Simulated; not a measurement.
# NaOs3: one candidate structure

Where does NaOs3 go from the start given, TiAl3 (D0_22) type (I4/mmm, No. 139)?

Method: DFT PBE, scalar-relativistic, plane waves, PAW.

### 1 The system as given

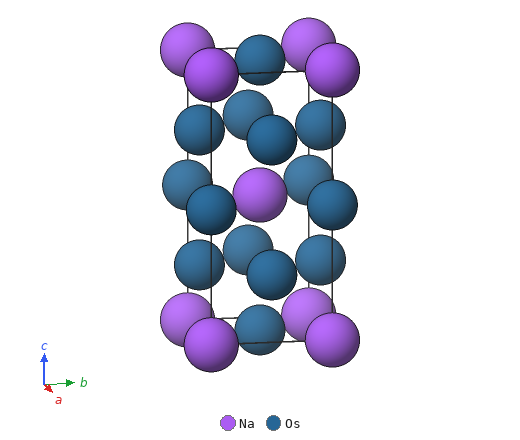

The starting structure, seen slightly off an axis (sodium purple, osmium blue). Atoms on the faces are drawn again on the opposite ones. The cell drawn here is the conventional one.

Structure file:

```cif
data_structure
_symmetry_space_group_name_H-M 'I4/mmm'
_symmetry_Int_Tables_number 139
_cell_length_a 3.7922
_cell_length_b 3.7922
_cell_length_c 8.4709
_cell_angle_alpha 90.000
_cell_angle_beta 90.000
_cell_angle_gamma 90.000
_cell_volume 121.82
loop_
_atom_site_label
_atom_site_type_symbol
_atom_site_symmetry_multiplicity
_atom_site_Wyckoff_symbol
_atom_site_fract_x
_atom_site_fract_y
_atom_site_fract_z
_atom_site_occupancy
Na1 Na 2 a 0.00000 0.00000 0.00000 1
Os1 Os 2 b 0.50000 0.50000 0.00000 1
Os2 Os 4 d 0.50000 0.00000 0.25000 1
```

This is candidate A: TiAl3 (D0_22) type (I4/mmm, No. 139).

### 2 Probe: one point at the start (candidate A)

Contents of input.yaml:

```yaml
crystal:
  lattice:
    - [-1.8961005092, 1.8961005092, 4.2354452932]
    - [1.8961005092, -1.8961005092, 4.2354452932]
    - [1.8961005092, 1.8961005092, -4.2354452932]
  atoms:
    - { symbol: Na, position: [0.0, 0.0, 0.0] }
    - { symbol: Os, position: [0.5, 0.5, 0.0] }
    - { symbol: Os, position: [0.25, 0.75, 0.5] }
    - { symbol: Os, position: [0.75, 0.25, 0.5] }
basis:
  ecutwfc: 420
kpoints:
  mp_grid: { grid: [6, 6, 6] }
hamiltonian:
  xc: pbe
scf:
  occupations: { method: gaussian, width: 0.1 }
  lower_state_search: "off"
output:
  forces: true
  stress: true
  eigenvalues: true
```

Started as:

```bash
> dft run input.yaml --threads 1 --pin off --max-ram 2560MiB --backend cpu --events-out ev --progress --plain --runs-dir out
```

The program printed, cut to the lines that bear on the results:

```text
[...]
SCF converged after 8 iterations
Free energy (F): -35635.768902 eV
[...]
E sigma→0 (E₀):  -35635.755341 eV
Entropy (-TS):   -0.027122 eV (-6.780 meV/atom)
Fermi energy:    18.776506 eV
[...]
--- Forces (eV/Å), atoms counted from 1 ---
  atom   1  Na    -0.00000000     0.00000000     0.00000000
  atom   2  Os     0.00000000     0.00000000     0.00000000
  atom   3  Os     0.00000000    -0.00000000     0.00000000
  atom   4  Os     0.00000000     0.00000000     0.00000000
[...]
--- Stress (GPa, compression-positive) ---
       -1.511017       0.000000      -0.000000
        0.000000      -1.511017      -0.000000
        0.000000       0.000000     -13.193976
  P = ⅓ Tr σ = -5.4053 GPa (-54.053 kbar)
--- Band table (eV; the first three rows and the last of 30) ---
[...]
```

Run time: 3.6 s. Hardware: 1 thread of Arm Neoverse V1, shared host; peak memory 0.35 GiB.

Read-out: pressure -5.4 GPa, largest force 0.00 eV/Å, gap on this mesh none (metal). Stress or forces are large, so a loose relaxation on a coarse mesh comes first.

(Continued in part 2 of 3.)
